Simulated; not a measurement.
## Electronic structure of Zr4Cl in real space

Input

```
crystal:
  lattice:
    - [3.3136986224, 0.0, 0.0]
    - [-1.6568493112, 2.8697471875, 0.0]
    - [0.0, 0.0, 25.9673058792]
  atoms:
    - { symbol: Zr, position: [0.6666666667, 0.3333333333, 0.3481534883] }
    - { symbol: Zr, position: [0.3333333333, 0.6666666667, 0.6518465117] }
    - { symbol: Zr, position: [0.3333333333, 0.6666666667, 0.0494978853] }
    - { symbol: Zr, position: [0.6666666667, 0.3333333333, 0.9505021147] }
    - { symbol: Zr, position: [0.6666666667, 0.3333333333, 0.1493983681] }
    - { symbol: Zr, position: [0.3333333333, 0.6666666667, 0.8506016319] }
    - { symbol: Zr, position: [0.3333333333, 0.6666666667, 0.2491599806] }
    - { symbol: Zr, position: [0.6666666667, 0.3333333333, 0.7508400194] }
    - { symbol: Cl, position: [0.3333333333, 0.6666666667, 0.4188367971] }
    - { symbol: Cl, position: [0.6666666667, 0.3333333333, 0.5811632029] }
basis:
  ecutwfc: 420
kpoints:
  mp_grid: { grid: [12, 12, 2] }
hamiltonian:
  xc: pbe
scf:
  occupations: { method: gaussian, width: 0.1 }
output:
  forces: true
  stress: true
  eigenvalues: true
  write_density: true
  write_potential: true
  elf: true
  volumetric_format: npy
relax:
  adjacent_minimum: "off"
  f_tol: 0.01
  max_steps: 30
  cell: { stress_tol: 0.1, fix: [volume] }
```

Launched as:

```sh
dft run input.yaml --threads 1 --pin off --max-ram 2560MiB --backend cpu --events-out ev --progress --plain --runs-dir out
```

Below, planes, directions and counts refer to the conventional cell (a = 3.28 Å, b = 3.28 Å, c = 26.47 Å, α = 90.00°, β = 90.00°, γ = 120.00°).

The fields are those of the relaxed geometry.

Space group P-3m1; a generated structure, not necessarily the stable one; changed on purpose from its base cell (volume × 1.03, shape and atoms relaxed).

These are results of an electronic-structure code, DFT PBE, scalar-relativistic, plane waves, PAW, not measurements.

Core electrons are frozen (PAW), and the valence fields are smoothed inside the atomic spheres.

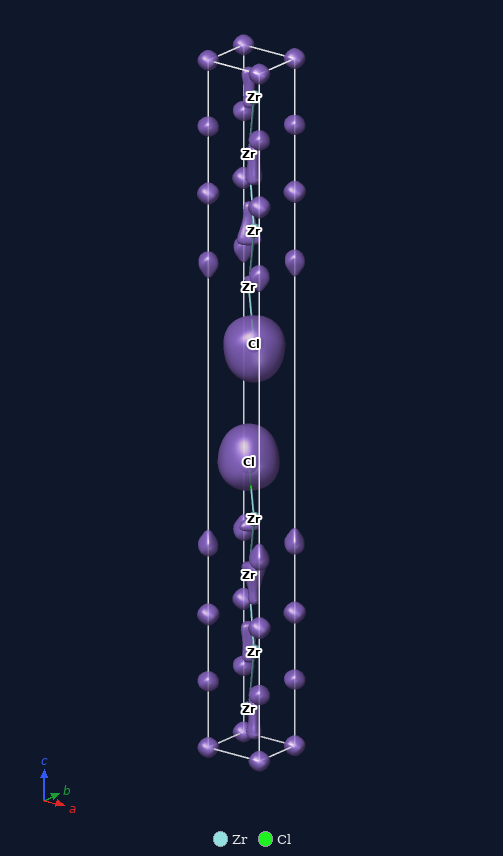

Figure 1. Isosurface of the electron localisation function at 0.65 (purple), seen slightly off an axis. Core shells and regions of very low density are left out. Sticks mark near contacts.

Identify the bonds, lone pairs and shells in this picture.

The ELF exceeds this value in two regions wrapped around Cl (the valence shell of each) and 15 pockets between the atoms, centred on no nucleus (multi-centre or interstitial), counted in one cell of 10 atoms. Any copies at cell faces, edges or corners count once.


Zr–Cl (2.63 Å): the ELF peaks at about 0.85 in the valence shell of Cl, 0.8 Å from its nucleus, and is about 0.20 at the midpoint (no localised pair shows between them). Zr–Zr (3.17 Å): the ELF is about 0.25 at the midpoint; no localised pair shows between them.

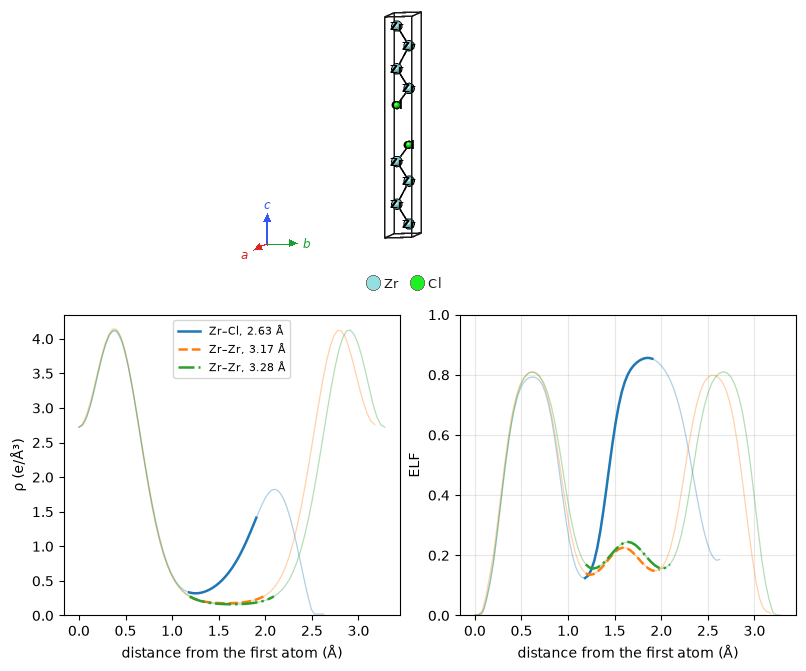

Figure 2. Valence electron density and electron localisation function along straight lines between neighbouring atoms. Thin, pale parts lie inside the atomic spheres. The structure is drawn too.

Compare the contacts.

Zr–Cl (2.63 Å): ρ is about 0.33 e/Å³ halfway; the ELF peaks at about 0.85 in the valence shell of Cl, 0.8 Å from its nucleus, and is about 0.20 at the midpoint; no shared electron pair shows on this line.
Zr–Zr (3.17 Å): ρ is about 0.18 e/Å³ halfway; the ELF is about 0.25 at the midpoint; no localised pair shows between them.
Zr–Zr (3.28 Å): the density is about 0.16 e/Å³ at the midpoint; the ELF is about 0.25 at the midpoint: no localised pair shows between them.

Does the calculation make it a metal, or give it a gap?

It is gapless in this calculation (a metal or semimetal).

Time and hardware: the PBE fixed-volume relaxation behind this (10 atoms in its input) needed 3 min (wall time) on one thread of Intel Xeon 6975P-C (Granite Rapids), with a peak memory of 0.81 GiB. The host was shared with other jobs. The program was a development build.
